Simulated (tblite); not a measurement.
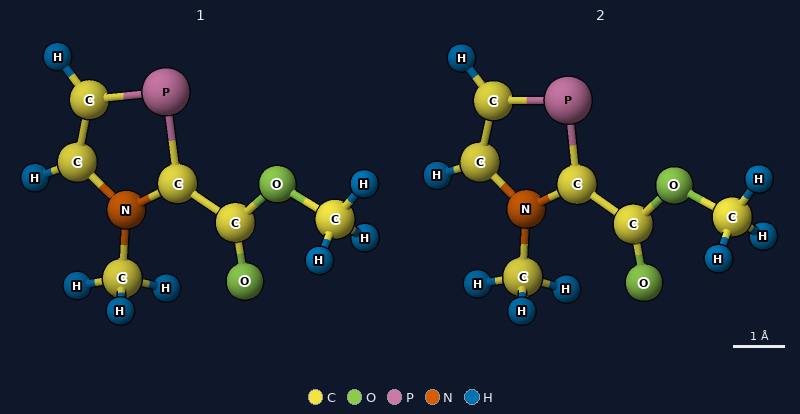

Two geometries of C6H8NO2P, drawn at one scale. One is the start of a relaxation, the other its converged end. A ball-and-stick model, seen at a tilt.

Computed with GFN2-xTB geometry optimisation, gas phase in tblite. 

> Which of the two is the end point?

Structure 2 is the relaxed one. The P atom moves most after the best rigid fit: 0.18 Å. By element the largest moves are P 0.18 Å, H 0.15 Å, C 0.10 Å, O 0.07 Å, N 0.02 Å. Near-neighbour distances that change, for instance: C–P 1.895 → 1.739 Å, C–P 1.827 → 1.750 Å, C–N 1.398 → 1.344 Å, C–N 1.396 → 1.365 Å. Among the angles between lasting bonds that change: P–C–H 119.3° → 124.5°, H–C–H 112.0° → 107.6°, C–P–C 84.5° → 87.8°. The energy falls by 0.561 eV in 40 geometry steps. The run took 0.25 s on 1 thread of Arm Neoverse V2 (shared host).
